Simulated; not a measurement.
# PtS$_{2}$: single-point calculation

System: PtS$_{2}$ (Fd-3m, 6 atoms in the cell).
Method: DFT PBE, scalar-relativistic, plane waves, PAW, spin-polarised.

The structure was made by swapping elements on the sites of another compound; it need not be a known phase. It belongs to a series of runs on one base structure; here: cubic Laves (C15) type (Fd-3m, No. 227). Figures and captions count atoms from 1; the log counts them from 0 in places.

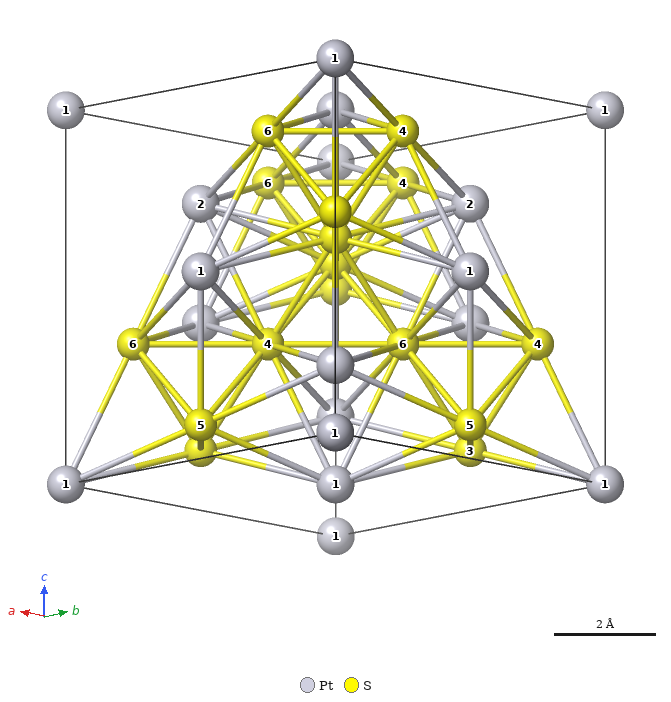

The input geometry (ball-and-stick view of the cell 4 times as large as that of the calculation, set on its symmetry axes, seen at an oblique angle; atoms are numbered from 1 in the order of the input).

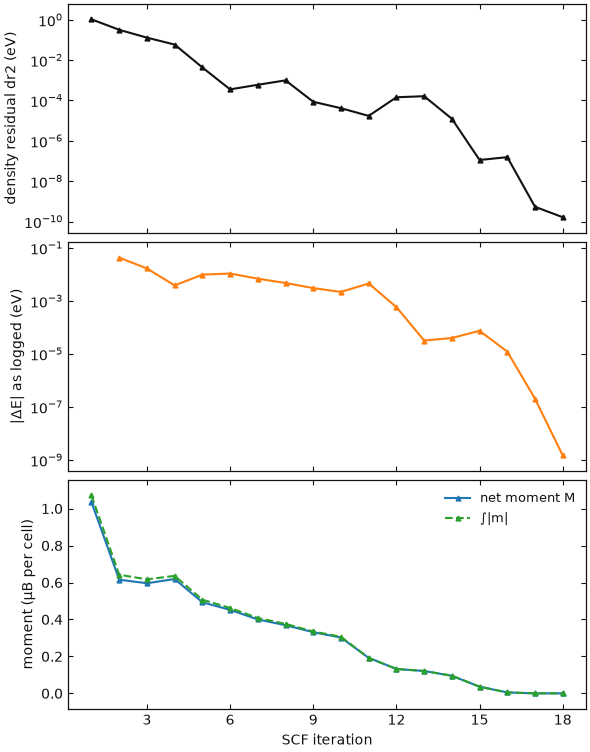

Convergence of the self-consistent field: density residual dr2, size of the energy change and magnetic moment against the SCF iteration. The residual comes down, with one marked jump up, by a factor of about 8, at step 12. The net moment goes from 1.0 to 0.0 μB per cell, and ∫|m| falls to zero.

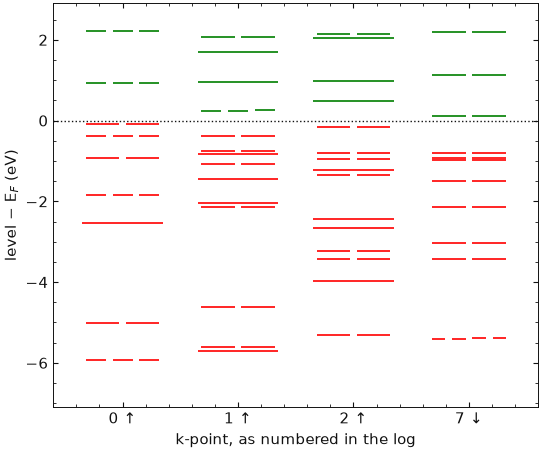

Kohn–Sham levels near the Fermi level (dotted) at the few k-points that the log prints; levels within 0.02 eV of each other stand side by side. The system is metallic on the full mesh.

These pictures come from the run below.

Input
```yaml
crystal:
  lattice:
    - [0.0, 3.8047364081, 3.8047364081]
    - [3.8047364081, 0.0, 3.8047364081]
    - [3.8047364081, 3.8047364081, 0.0]
  atoms:
    - { symbol: Pt, position: [0.0, 0.0, 0.0], spin: 1.0 }
    - { symbol: Pt, position: [0.25, 0.25, 0.25], spin: 1.0 }
    - { symbol: S, position: [0.625, 0.625, 0.625] }
    - { symbol: S, position: [0.125, 0.625, 0.625] }
    - { symbol: S, position: [0.625, 0.625, 0.125] }
    - { symbol: S, position: [0.625, 0.125, 0.625] }
basis:
  ecutwfc: 420
kpoints:
  mp_grid: { grid: [4, 4, 4] }
hamiltonian:
  xc: pbe
scf:
  occupations: { method: gaussian, width: 0.1 }
  lower_state_search: "off"
output:
  forces: true
  stress: true
  eigenvalues: true
  populations: true
magnetization:
  spin_polarized: true
```

Launch command:
```bash
dft run input.yaml --threads 1 --pin off --max-ram 2560MiB --backend cpu --events-out ev --progress --plain --runs-dir out
```

Output
```
Engine: dft, aarch64-unknown-linux-gnu
Pseudopotentials: kind: paw
Pseudopotential: Pt, paw, valence charge 18, recommended cutoff 420 eV (normal), Pt.paw
Pseudopotential: S, paw, valence charge 6, recommended cutoff 420 eV (normal), S.paw
Functional definition: PBE
  parameter kappa = 0.804
  parameter beta = 0.06672455060314922
  exchange = pbe_x(kappa = kappa, mu = beta*pi^2/3)
  correlation = pbe_c(beta = beta)
Crystal: 6 atoms, lattice volume = 110.155 Å³
Basis set: ecut = 420 eV, 2109 PW (Γ), exchange–correlation on 72×72×72 points (8 copies of the dense FFT grid, shifted against one another)
Bands: 38, of which v1, the nominal top of the filled ones, is band 30 counted from 1 (29 counted from 0)
Symmetry: 48 space group operations
Space group: Fd-3m (ITA 227), of the structure as read, at distance tolerance 4.8e-5 Å
Magnetic group: BNS 227.128 (UNI 1630), of the structure as read, at distance tolerance 4.8e-5 Å
k-points: 8 of 64
Non-local potential: Pt, projectors of the file, l = 0: 3, l = 1: 2, l = 2: 2, l = 3: 1
Non-local potential: S, projectors of the file, l = 0: 2, l = 1: 2, l = 2: 2
PAW form: soft (Blöchl's): semilocal exchange-correlation on the pseudo side does not see the compensation charge
PAW one-centre angular grid: Pt, 590 points (default); XC on 64 Gauss nodes
PAW one-centre angular grid: S, 110 points (default); XC on 64 Gauss nodes
Initial density: superposition of atomic densities (chi_scale 0.1, normalization cell)
Starting moments: Σ|m| = 2 μB on 2 of 6 sites
Initial wavefunctions: pseudopotential atomic-orbital guess
Functional: x = pbe(κ = 0.804, μ = 0.2195149727645171), c = pbe(β = 0.06672455060314922)
iter 1 solved again at ethr=1.69e-3 eV; its pass at ethr=3.10e-3 eV (dr2=1.01e0 eV) is discarded
SCF iter   1: F=—  HF=-28646.020000 eV  |F-HF|=—  |Δ(HF+E_count)|=         —  Δρ=3.10e-2 (↑3.10e-2 ↓1.35e-2)  dr2=1.05e0  dr2_m=4.18e-1  M=1.035 μB ∫|m|=1.071 μB  β_m=0.30  ethr=1.69e-3  ⟨swp⟩=1.0  Hψ=3014  notcnv=0
preconditioner: auto → Kerker (q_TF=auto, 2.466 Å⁻¹)  [metal: Δε(μ)=0.079 eV  Ē_g=6.725 eV  σ=0.100 eV  W_gap=0.37  n_scr=26 (ndim 8)  ℏωp=23.5 eV  f_vac=0.000  D(μ)=9.56/eV (n_scr^D=112)]
spin=Collinear: Kerker preconditioning applied to the charge; magnetization (m = ρ↑ − ρ↓) channel mixes plain (no charge-response kernel on spin).
SCF iter   2: F=—  HF=-28645.976922 eV  |F-HF|=—  |Δ(HF+E_count)|=   4.31e-2  Δρ=2.14e-2 (↑1.97e-2 ↓2.14e-2)  dr2=3.19e-1  dr2_m=3.84e-1  M=0.615 μB ∫|m|=0.642 μB  β_m=0.30  ethr=1.69e-3  ⟨swp⟩=1.4  Hψ=644  notcnv=0
SCF iter   3: F=—  HF=-28645.993758 eV  |F-HF|=—  |Δ(HF+E_count)|=   1.68e-2  Δρ=1.57e-2 (↑1.57e-2 ↓1.43e-2)  dr2=1.30e-1  dr2_m=2.05e-1  M=0.596 μB ∫|m|=0.617 μB  β_m=0.30  ethr=5.32e-4  ⟨swp⟩=1.0  Hψ=680  notcnv=0  defer=2
SCF iter   4: F=—  HF=-28645.997601 eV  |F-HF|=—  |Δ(HF+E_count)|=   3.84e-3  Δρ=1.20e-2 (↑1.20e-2 ↓8.46e-3)  dr2=5.91e-2  dr2_m=1.02e-1  M=0.619 μB ∫|m|=0.636 μB  β_m=0.30  ethr=2.17e-4  ⟨swp⟩=2.0  Hψ=1079  notcnv=0  defer=15
SCF iter   5: F=—  HF=-28646.007449 eV  |F-HF|=—  |Δ(HF+E_count)|=   9.85e-3  Δρ=9.36e-3 (↑8.21e-3 ↓9.36e-3)  dr2=4.33e-3  dr2_m=7.73e-2  M=0.493 μB ∫|m|=0.507 μB  β_m=0.30  ethr=9.84e-5  ⟨swp⟩=1.0  Hψ=586  notcnv=0  defer=18
SCF iter   6: F=—  HF=-28646.018290 eV  |F-HF|=—  |Δ(HF+E_count)|=   1.08e-2  Δρ=7.01e-3 (↑7.01e-3 ↓6.61e-3)  dr2=3.55e-4  dr2_m=4.67e-2  M=0.452 μB ∫|m|=0.462 μB  β_m=0.30  ethr=7.21e-6  ⟨swp⟩=2.3  Hψ=992  notcnv=0  defer=21
SCF iter   7: F=—  HF=-28646.025206 eV  |F-HF|=—  |Δ(HF+E_count)|=   6.92e-3  Δρ=5.68e-3 (↑5.39e-3 ↓5.68e-3)  dr2=5.99e-4  dr2_m=3.09e-2  M=0.400 μB ∫|m|=0.408 μB  β_m=0.30  ethr=5.91e-7  ⟨swp⟩=2.0  Hψ=786  notcnv=0  defer=21
SCF iter   8: F=—  HF=-28646.029943 eV  |F-HF|=—  |Δ(HF+E_count)|=   4.74e-3  Δρ=4.64e-3 (↑4.64e-3 ↓4.08e-3)  dr2=9.93e-4  dr2_m=1.92e-2  M=0.369 μB ∫|m|=0.376 μB  β_m=0.30  ethr=5.91e-7  ⟨swp⟩=1.5  Hψ=720  notcnv=0  defer=21
SCF iter   9: F=—  HF=-28646.032989 eV  |F-HF|=—  |Δ(HF+E_count)|=   3.05e-3  Δρ=3.68e-3 (↑3.53e-3 ↓3.68e-3)  dr2=8.61e-5  dr2_m=1.31e-2  M=0.331 μB ∫|m|=0.335 μB  β_m=0.30  ethr=5.91e-7  ⟨swp⟩=1.5  Hψ=694  notcnv=0  defer=21
Mixer restart at iter 9: flushing history
spin-set hold released at iteration 9 (site moments contracting): the magnetisation degrees of freedom join the quasi-Newton model from the next iteration; the mixer history was flushed
SCF iter  10: F=—  HF=-28646.035169 eV  |F-HF|=—  |Δ(HF+E_count)|=   2.18e-3  Δρ=2.99e-3 (↑2.89e-3 ↓2.99e-3)  dr2=4.14e-5  dr2_m=8.72e-3  M=0.302 μB ∫|m|=0.306 μB  β_m=0.51  ethr=1.43e-7  ⟨swp⟩=2.0  Hψ=827  notcnv=0  defer=25
SCF iter  11: F=—  HF=-28646.039729 eV  |F-HF|=—  |Δ(HF+E_count)|=   4.56e-3  Δρ=8.65e-4 (↑7.97e-4 ↓8.65e-4)  dr2=1.72e-5  dr2_m=6.96e-4  M=0.192 μB ∫|m|=0.192 μB  β_m=0.82  ethr=6.90e-8  ⟨swp⟩=2.9  Hψ=1181  notcnv=0  defer=25
SCF iter  12: F=—  HF=-28646.040313 eV  |F-HF|=—  |Δ(HF+E_count)|=   5.84e-4  Δρ=2.27e-4 (↑2.27e-4 ↓1.97e-4)  dr2=1.44e-4  dr2_m=3.12e-5  M=0.132 μB ∫|m|=0.132 μB  β_m=0.91  ethr=2.86e-8  ⟨swp⟩=2.6  Hψ=1157  notcnv=0  defer=28
SCF iter  13: F=—  HF=-28646.040345 eV  |F-HF|=—  |Δ(HF+E_count)|=   3.21e-5  Δρ=2.10e-4 (↑1.90e-4 ↓2.10e-4)  dr2=1.63e-4  dr2_m=2.38e-5  M=0.121 μB ∫|m|=0.121 μB  β_m=0.94  ethr=2.86e-8  ⟨swp⟩=2.0  Hψ=1026  notcnv=0  defer=28
SCF iter  14: F=—  HF=-28646.040385 eV  |F-HF|=—  |Δ(HF+E_count)|=   3.98e-5  Δρ=1.25e-4 (↑1.25e-4 ↓1.01e-4)  dr2=1.24e-5  dr2_m=1.18e-5  M=0.095 μB ∫|m|=0.096 μB  β_m=0.97  ethr=2.86e-8  ⟨swp⟩=2.0  Hψ=979  notcnv=0  defer=28
SCF iter  15: F=—  HF=-28646.040459 eV  |F-HF|=—  |Δ(HF+E_count)|=   7.46e-5  Δρ=4.51e-5 (↑3.94e-5 ↓4.51e-5)  dr2=1.12e-7  dr2_m=1.76e-6  M=0.036 μB ∫|m|=0.036 μB  β_m=0.98  ethr=2.06e-8  ⟨swp⟩=3.3  Hψ=1236  notcnv=0  defer=28
SCF iter  16: F=—  HF=-28646.040471 eV  |F-HF|=—  |Δ(HF+E_count)|=   1.22e-5  Δρ=8.91e-6 (↑7.52e-6 ↓8.91e-6)  dr2=1.55e-7  dr2_m=4.79e-8  M=0.005 μB ∫|m|=0.005 μB  β_m=0.99  ethr=1.67e-10  ⟨swp⟩=9.0  Hψ=2978  notcnv=0
iter 17 did not close the SCF: its close was put off for a magnetic moment that had not settled (scf_convergence_deferred on its scf_iter line)
SCF iter  17: F=-28646.040472 eV  HF=-28646.040472 eV  |F-HF|=7.20e-10  |Δ(HF+E_count)|=   2.04e-7  Δρ=9.52e-7 (↑9.52e-7 ↓8.79e-7)  dr2=5.36e-10  dr2_m=7.17e-10  M=-0.000 μB ∫|m|=0.000 μB  β_m=1.00  ethr=1.67e-10  ⟨swp⟩=2.0  Hψ=2094  notcnv=0
SCF iter  18: F=-28646.040472 eV  HF=-28646.040472 eV  |F-HF|=9.09e-11  |Δ(HF+E_count)|=   1.47e-9  Δρ=2.42e-7 (↑2.09e-7 ↓2.42e-7)  dr2=1.63e-10  dr2_m=2.92e-11  M=-0.000 μB ∫|m|=0.000 μB  ethr=1.00e-12  ⟨swp⟩=1.0  Hψ=1656  notcnv=0
WARN: the starting moments were not kept: the SCF closed with an absolute magnetisation of 6.6e-5 μB, where they sum to 2 μB in size (2 sites). That is at most 0.1 of that sum. Measured as dr2_m measures the in/out step, that magnetisation stands 2.9e-10 eV from none, at or under the dr2_threshold of 1.0e-7 eV: it is no larger than a step whose dr2_m would equal this threshold. The system may hold no moment; this SCF shows only that its start led to no more than that. To try another start: raise the starting moments (crystal.atoms[].spin, magnetization.per_species, magnetization.initial_magnetization, or on a non-collinear deck that types none of these the spinor_matrix: blocks that start its atoms; where the total moment is fixed, keep their sum and leave initial_magnetization as it is; typed ones take the place of any that the run laid by itself, positive ones on a crystal's lanthanoids without a Hubbard term where scf.initial_density.shell_occupations: [] is typed) or, if the notice of its spin-set hold's release reads "site moments contracting" or "site moments show no strong build", lengthen the hold (scf.mixing.spin_hold: { on: { confirm: 4 } }). Each may lead to a state that holds a moment. A second SCF, from the converged charge density, with the starting moments and any scf.initial_density.shell_occupations laid on it anew, would have followed, and was not run: the deck does not ask for one (magnetization.retry_lost_moments is false, the default). To let it run, set magnetization.retry_lost_moments: true and run the deck again, where that key's refused combinations let it; where memory then withholds it, that run's warning says so.
SCF 1 converged in 18 iterations: F = -28646.040472 eV  dr2 = 1.63e-10
  greatest PAW one-centre occupation: 1.000 electrons in one spin orbital (limit 2), on the Pt atom at site 1 (counted from 0), in its partial waves of l = 0
SCF converged after 18 iterations
Magnetization: -0.0001 μB (30.0000 up, 30.0000 down)
Absolute magnetization: 0.0001 μB (∫|ρ↑−ρ↓|, with the PAW one-centre terms)
Spin contamination: 0.0000 ħ² per cell (⟨S²⟩ above its minimum at these occupations)
Per-site moments (μB) at R_I (Å): [(-4.04693591268536e-6, 1.3013223188493226), (-4.046935912336188e-6, 1.3013223188493224), (-1.1869780622839387e-5, 1.1097714023528789), (-1.1869780622596675e-5, 1.1097714023528789), (-1.1869780622619167e-5, 1.1097714023528789), (-1.1869780622735783e-5, 1.1097714023528789)]
Free energy (F): -28646.040472 eV
Harris-Foulkes:  -28646.040472 eV  (|F-HF|=9.09e-11)
Internal energy: -28645.989383 eV  (E = F + TS)
E sigma→0 (E₀):  -28646.014927 eV
Entropy (-TS):   -0.051089 eV (-8.515 meV/atom)
Fermi energy:    10.941240 eV
--- Per-component energies (eV) ---
  E_band       = -545.276829
  E_kinetic    = 1682.557350
  E_local      = -5014.701378  (includes V_loc(G=0)·N_el)
  E_nonlocal   = 524.874431
  E_hartree    = 1898.797943
  E_xc         = -898.699015
  E_vxc        = -937.727973  (∫ρ·V_xc dr)
  E_paw        = -21309.948881  (= ΣΔE_a)
  E_vpaw       = -597.876518  (= ΣTr[D̂ρ^β])
  E_aug_tail   = 0.000394  (compensation charges beyond the density's cutoff)
  E_ewald      = -5528.870228
  E_smearing   = -0.051089  (= −TS)
  E_closure    = -0.000000  (closes the sum)
  Σ components = -28646.040472   (vs F -28646.040472, Δ=0.00e0)
--- Forces (eV/Å), atoms counted from 1 ---
  atom   1  Pt     0.00000000    -0.00000000    -0.00000000
  atom   2  Pt     0.00000000     0.00000000     0.00000000
  atom   3  S      0.00000000    -0.00000000     0.00000000
  atom   4  S      0.00000000    -0.00000000     0.00000000
  atom   5  S      0.00000000    -0.00000000     0.00000000
  atom   6  S      0.00000000    -0.00000000     0.00000000
  max |Σ_I F_I| component: 1.85e-17 eV/Å
--- Stress (GPa, compression-positive) ---
       -9.222263      -0.000000       0.000000
        0.000000      -9.222263       0.000000
        0.000000       0.000000      -9.222263
  P = ⅓ Tr σ = -9.2223 GPa (-92.223 kbar)
--- Band table (eV; the first three rows and the last of 16) ---
  k-point 0 ↑: bands = ["-85.9451", "-85.9437", "-40.2283", "-40.2283", "-40.2283", "-40.2106", "-40.2106", "-40.2106", "-5.1617", "-1.0068", "-1.0068", "-1.0068", "2.7272", "5.0171", "5.0171", "5.0171", "5.9382", "5.9382", "8.3996", "9.0940", "9.0940", "9.0940", "10.0171", "10.0171", "10.5645", "10.5645", "10.5645", "10.8512", "10.8512", "11.8660", "11.8660", "11.8660", "13.1514", "13.1514", "13.1514", "13.8938", "13.8938", "13.8938"]
  k-point 1 ↑: bands = ["-85.9449", "-85.9438", "-40.2290", "-40.2290", "-40.2275", "-40.2115", "-40.2099", "-40.2099", "-4.8719", "-1.9197", "-1.0745", "-1.0745", "3.5539", "5.2270", "5.3444", "5.3444", "6.3314", "6.3314", "8.8009", "8.8009", "8.8991", "9.5059", "9.8688", "9.8688", "10.1094", "10.1849", "10.1849", "10.5570", "10.5570", "11.1860", "11.1860", "11.1947", "11.8929", "12.6497", "13.0224", "13.0224", "15.2573", "15.2573"]
  k-point 2 ↑: bands = ["-85.9447", "-85.9440", "-40.2296", "-40.2296", "-40.2265", "-40.2125", "-40.2093", "-40.2093", "-4.4118", "-2.8169", "-1.1386", "-1.1386", "3.7549", "5.6243", "5.6243", "6.9708", "7.5224", "7.5224", "7.7001", "7.7001", "8.2719", "8.4915", "9.5973", "9.5973", "9.7219", "9.9959", "9.9959", "10.1312", "10.1312", "10.7837", "10.7837", "11.4324", "11.9202", "12.9978", "13.0917", "13.0917", "16.2850", "17.2117"]
  k-point 7 ↓: bands = ["-85.9444", "-85.9444", "-40.2310", "-40.2310", "-40.2195", "-40.2195", "-40.2080", "-40.2080", "-3.6549", "-3.6549", "-1.2912", "-1.2912", "5.5410", "5.5410", "5.5448", "5.5448", "7.5167", "7.5167", "7.8998", "7.8998", "8.8112", "8.8112", "9.4569", "9.4569", "9.9557", "9.9557", "10.0199", "10.0199", "10.1318", "10.1318", "11.0640", "11.0640", "12.0587", "12.0587", "13.1417", "13.1417", "16.4203", "16.4203"]
--- Löwdin populations: 6 sites ---
  site symbol       q [e]    m [muB]
     0     Pt     17.8592    -0.0000
     1     Pt     17.8592    -0.0000
     2      S      5.9643    -0.0000
     3      S      5.9643    -0.0000
     4      S      5.9643    -0.0000
     5      S      5.9643    -0.0000
  spilling = 0.007071 (of n_electrons = 60.000000)
```

Results in brief

- outcome: converged
- space group (tolerance 0.01 Å): Fd-3m (227)
- electrons treated: 60
- free energy: −28646.0405 eV
- Fermi energy: 10.941 eV
- gap on the k-point mesh: none (metallic)
- net moment of the cell: 0.00 μB
- integrated absolute moment: 0.00 μB
- pressure: −9.22 GPa
- largest force (length of the vector): under 0.001 eV/Å
- hardware: 1 thread of Arm Neoverse V2, 112 GiB of memory available, shared host
- wall time: 8.3 s
- peak memory: 0.37 GiB

Notes

The program warns: some starting moments were not kept. Spin–orbit coupling is left out, which matters for Pt. The cell is under a tension of 9.2 GPa at this level, so it is not at its equilibrium volume.
